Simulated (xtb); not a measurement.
**GFN1-xTB run of C4H6O2 (SMILES OC1C=COC1)**

What is the vertical ionisation energy of C4H6O2 at GFN1-xTB? 

Program for the calculation: xtb 6.7.1.

13 further runs of the same task are left out: 13 set aside as unsound or not needed.

## Step 1: The system as given

The species is C4H6O2 (12 atoms), meant as a singlet with charge 0. As SMILES, `OC1C=COC1`. Geometry: relaxed at GFN2-xTB. This is one conformer, not always the lowest.

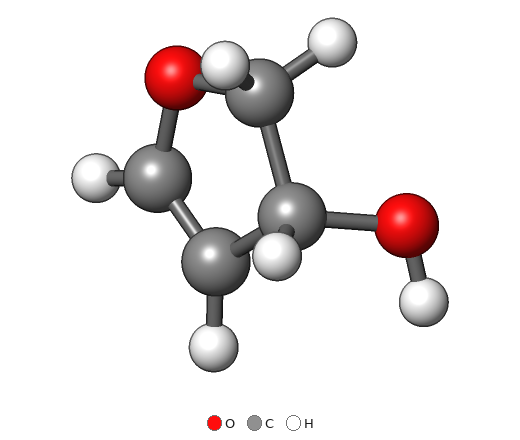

The structure, seen from a chosen angle (oxygen red, carbon grey, hydrogen white).

## Step 2: Energy and gradient at GFN1-xTB

The input, in.coord:

```
$coord angs
    -0.3326700    -1.4278900    -1.1744800  O
     0.3725600    -0.6443100    -0.2304100  C
    -0.4105500    -0.3342300     1.0198100  C
    -0.6322800     0.9730500     1.0680500  C
    -0.0929900     1.6859000     0.0539600  O
     0.5692900     0.7688800    -0.8132800  C
    -0.6293300    -2.2391200    -0.7466800  H
     1.3337400    -1.1344700    -0.0041200  H
    -0.7446300    -1.0783400     1.7139700  H
    -1.1662100     1.5550600     1.7979600  H
     1.6210300     1.0556900    -0.8799600  H
     0.1120500     0.8197900    -1.8048200  H
$end
```

Run with:

```console
$ xtb in.coord --grad --gfn 1 | tee run.log
```

The program printed:

```text
* xtb version 6.7.1
[...]
          :  # basis functions                  36          :
[...]
          :  # electrons                        34          :
[...]
          :  Hamiltonian                  GFN1-xTB          :
[...]
          :  net charge                          0          :
          :  unpaired electrons                  0          :
[...]
   *** convergence criteria satisfied after 9 iterations ***
[...]
         ::                     SUMMARY                     ::
         :::::::::::::::::::::::::::::::::::::::::::::::::::::
         :: total energy             -21.067994910456 Eh    ::
         :: gradient norm              0.010628216626 Eh/a0 ::
         :: HOMO-LUMO gap              4.952547375794 eV    ::
         ::.................................................::
         :: SCC energy               -21.269388978440 Eh    ::
         :: -> electrostatic           0.078219291683 Eh    ::
         :: repulsion energy           0.205282939974 Eh    ::
         :: dispersion energy         -0.003888871990 Eh    ::
         :: halogen bond corr.         0.000000000000 Eh    ::
         :: add. restraining           0.000000000000 Eh    ::
         :: total charge               0.000000000000 e     ::
         :::::::::::::::::::::::::::::::::::::::::::::::::::::
[...]
        17        2.0000           -0.4154858             -11.3059 (HOMO)
        18                         -0.2334830              -6.3534 (LUMO)
[...]
     #   Z sym  total        # sym  WBO       # sym  WBO       # sym  WBO
 ---------------------------------------------------------------------------
     1   8 O    1.906 --     2 C    0.947     7 H    0.877
     2   6 C    3.924 --     3 C    0.996     6 C    0.982     8 H    0.963
                             1 O    0.947
     3   6 C    3.966 --     4 C    1.834     2 C    0.996     9 H    0.975
                             5 O    0.118
     4   6 C    3.910 --     3 C    1.834     5 O    1.054    10 H    0.966
     5   8 O    2.159 --     4 C    1.054     6 C    0.922     3 C    0.118
     6   6 C    3.903 --     2 C    0.982    11 H    0.976    12 H    0.971
                             5 O    0.922
     7   1 H    0.898 --     1 O    0.877
     8   1 H    1.014 --     2 C    0.963
     9   1 H    0.998 --     3 C    0.975
    10   1 H    1.007 --     4 C    0.966
[...]
          | TOTAL ENERGY              -21.067994910456 Eh   |
          | GRADIENT NORM               0.010628216626 Eh/α |
          | HOMO-LUMO GAP               4.952547375794 eV   |
           -------------------------------------------------
[...]
```

Standard error:

```text
normal termination of xtb
```

It took 0.093 s on 1 thread of Intel Xeon Platinum 8375C at 2.90GHz (Ice Lake), shared host.

## Step 3: The doublet cation at the same level

The input, input.xyz:

```xyz
12

O     -0.33267    -1.42789    -1.17448
C      0.37256    -0.64431    -0.23041
C     -0.41055    -0.33423     1.01981
C     -0.63228     0.97305     1.06805
O     -0.09299     1.68590     0.05396
C      0.56929     0.76888    -0.81328
H     -0.62933    -2.23912    -0.74668
H      1.33374    -1.13447    -0.00412
H     -0.74463    -1.07834     1.71397
H     -1.16621     1.55506     1.79796
H      1.62103     1.05569    -0.87996
H      0.11205     0.81979    -1.80482
```

Run with:

```console
$ xtb input.xyz --gfn 1 -c 1 --uhf 1 --grad > out.txt
```

The program printed:

```text
* xtb version 6.7.1
[...]
          :  # basis functions                  36          :
[...]
          :  # electrons                        33          :
[...]
          :  Hamiltonian                  GFN1-xTB          :
[...]
          :  net charge                          1          :
          :  unpaired electrons                  1          :
[...]
   *** convergence criteria satisfied after 12 iterations ***
[...]
         ::                     SUMMARY                     ::
         :::::::::::::::::::::::::::::::::::::::::::::::::::::
         :: total energy             -20.525612665833 Eh    ::
         :: gradient norm              0.107257463104 Eh/a0 ::
         :: HOMO-LUMO gap              4.814179923369 eV    ::
         ::.................................................::
         :: SCC energy               -20.727006733817 Eh    ::
         :: -> electrostatic           0.181064941642 Eh    ::
         :: repulsion energy           0.205282939974 Eh    ::
         :: dispersion energy         -0.003888871990 Eh    ::
         :: halogen bond corr.         0.000000000000 Eh    ::
         :: add. restraining           0.000000000000 Eh    ::
         :: total charge               1.000000000000 e     ::
         :::::::::::::::::::::::::::::::::::::::::::::::::::::
[...]
        17        1.0000           -0.6654940             -18.1090 (HOMO)
        18                         -0.4885762             -13.2948 (LUMO)
[...]
     #   Z sym  total        # sym  WBO       # sym  WBO       # sym  WBO
 ---------------------------------------------------------------------------
     1   8 O    1.977 --     2 C    0.983     7 H    0.840
     2   6 C    3.938 --     3 C    1.048     6 C    0.986     1 O    0.983
                             8 H    0.860
     3   6 C    3.824 --     4 C    1.531     2 C    1.048     9 H    0.961
     4   6 C    3.839 --     3 C    1.531     5 O    1.227    10 H    0.946
     5   8 O    2.364 --     4 C    1.227     6 C    0.942
     6   6 C    3.865 --     2 C    0.986     5 O    0.942    11 H    0.917
                            12 H    0.897
     7   1 H    0.851 --     1 O    0.840
     8   1 H    0.983 --     2 C    0.860
     9   1 H    0.983 --     3 C    0.961
    10   1 H    0.984 --     4 C    0.946
    11   1 H    0.989 --     6 C    0.917
[...]
          | TOTAL ENERGY              -20.525612665833 Eh   |
          | GRADIENT NORM               0.107257463104 Eh/α |
          | HOMO-LUMO GAP               4.814179923369 eV   |
           -------------------------------------------------
[...]
```

Standard error:

```text
normal termination of xtb
```

Wall time 0.088 s (1 thread of Intel Xeon Platinum 8375C at 2.90GHz (Ice Lake), shared host).

## Step 4: Results

Level: GFN1-xTB.

| quantity | value |
| --- | --- |
| singlet C4H6O2: total energy | -21.06799 Eh |
| singlet C4H6O2: dipole moment | 2.86 D |
| singlet C4H6O2: HOMO energy | -11.31 eV |
| singlet C4H6O2: LUMO energy | -6.35 eV |
| singlet C4H6O2: HOMO–LUMO gap | 4.95 eV |
| singlet C4H6O2: dispersion energy | -10.21 kJ/mol |
| singlet C4H6O2: largest force on an atom | 0.301 eV/Å |
| doublet cation: total energy | -20.52561 Eh |
| doublet cation: HOMO energy (partly filled) | -18.11 eV |
| doublet cation: LUMO energy | -13.29 eV |
| doublet cation: dispersion energy | -10.21 kJ/mol |
| doublet cation: largest force on an atom | 3.663 eV/Å |
| vertical ionisation energy (to the doublet cation) | 14.759 eV |

The vertical ionisation energy comes to 14.76 eV (340 kcal/mol). The largest force (singlet C4H6O2) is 0.30 eV/Å: the shape isn't a stationary point for this species at this level. No empirical shift is applied, and without it xTB methods put this difference several eV too high.
